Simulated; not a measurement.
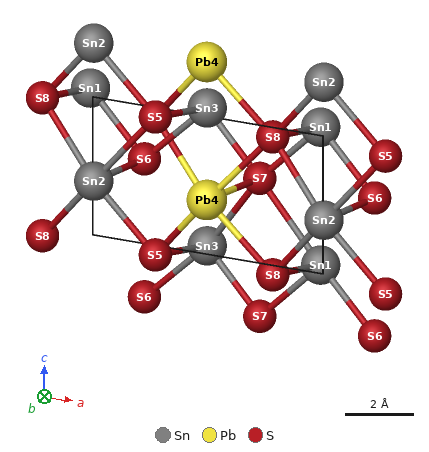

Starting structure of a crystal of Sn₃PbS₄ (a generated structure, set up in Cm). The picture is a ball-and-stick view of the cell of the calculation, seen along the b axis.

These are results of DFT PBE, scalar-relativistic, plane waves, PAW, not measurements.

Input file:
```yaml
crystal:
  lattice:
    - [6.2252868, -4.14164, 0.0]
    - [6.2252868, 4.14164, 0.0]
    - [-1.2320641, 0.0, 4.0163001]
  atoms:
    - { symbol: Sn, position: [0.989706, 0.496869, 0.060893] }
    - { symbol: Sn, position: [0.004103, 0.004103, 0.390856] }
    - { symbol: Sn, position: [0.496869, 0.989706, 0.060893] }
    - { symbol: Pb, position: [0.495439, 0.495439, 0.393228] }
    - { symbol: S, position: [0.271643, 0.781611, 0.93138] }
    - { symbol: S, position: [0.224147, 0.224147, 0.614124] }
    - { symbol: S, position: [0.72538, 0.72538, 0.614827] }
    - { symbol: S, position: [0.781611, 0.271643, 0.93138] }
basis:
  ecutwfc: 420
kpoints:
  mp_grid: { grid: [4, 4, 8] }
hamiltonian:
  xc: pbe
scf:
  occupations: { method: fixed }
output:
  forces: true
  stress: true
  eigenvalues: true
relax:
  adjacent_minimum: "off"
  f_tol: 0.001
  max_steps: 60
  cell: { stress_tol: 0.01 }
```

Launched with:
```bash
dft run input.yaml --threads 4 --pin off --max-ram 8192MiB --backend cpu --events-out ev --progress --plain --runs-dir out
```

What does the optimiser find from here?

Answer. The atom that moves furthest relative to the cell is Sn2 (0.080 Å along −c). Largest moves by element: Sn 0.080 Å, Pb 0.045 Å, S 0.032 Å. Cell: a = b 7.477 → 7.497 Å (+0.3 %), c 4.201 → 4.223 Å (+0.5 %), α 104.1° → 104.4°, β 104.1° → 104.4°, γ 67.3° → 67.0°. Volume +0.7 %. Some distances before and after: Sn2–S5 2.997 → 3.081 Å, Sn2–S5 (another image) 2.871 → 2.809 Å, Pb4–S5 3.034 → 3.083 Å, Pb4–S5 (another image) 2.970 → 2.927 Å. Bond angles that change, for instance: S5–Sn2–S8 90.0° → 92.6°, S5–Pb4–S8 88.2° → 86.1°. The space group stays Cm (No. 8). Over 11 accepted moves (12 points after the start) the energy falls by 1.0 meV per cell of the calculation. The largest force component goes from 0.0078 to 0.00035 eV/Å. Pressure: 0.00 GPa at the start and 0.00 GPa at the end. At 1 point the geometry stayed and the basis and grid were re-selected for the new cell (energy shift of 0.2 meV per cell of the calculation at most each time).

Final geometry:

```
Sn Pb S
1.0
     6.25303   -4.13628   -0.01773
     6.25303    4.13628   -0.01773
    -1.24899    0.00000    4.03417
Sn Pb S
3 1 4
Cartesian
  9.2125 -2.0426 0.2284
  -0.4110 0.0000 1.5010
  9.2125 2.0426 0.2284
  5.7270 0.0000 1.5298
  5.4210 2.1052 3.7618
  2.0185 0.0000 2.4899
  8.2908 0.0000 2.4844
  5.4210 -2.1052 3.7618
```

The end point in the same view:

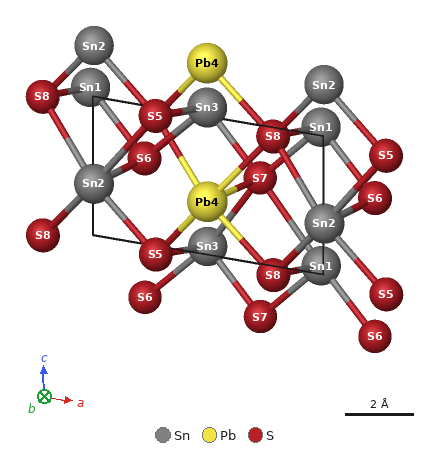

Run time: the PBE cell relaxation behind this (8 atoms in its input) took 4.2 min on 4 threads of Arm Neoverse N1, with a peak memory of 0.79 GiB. The host was shared, so the time is rough. The program was a development build.
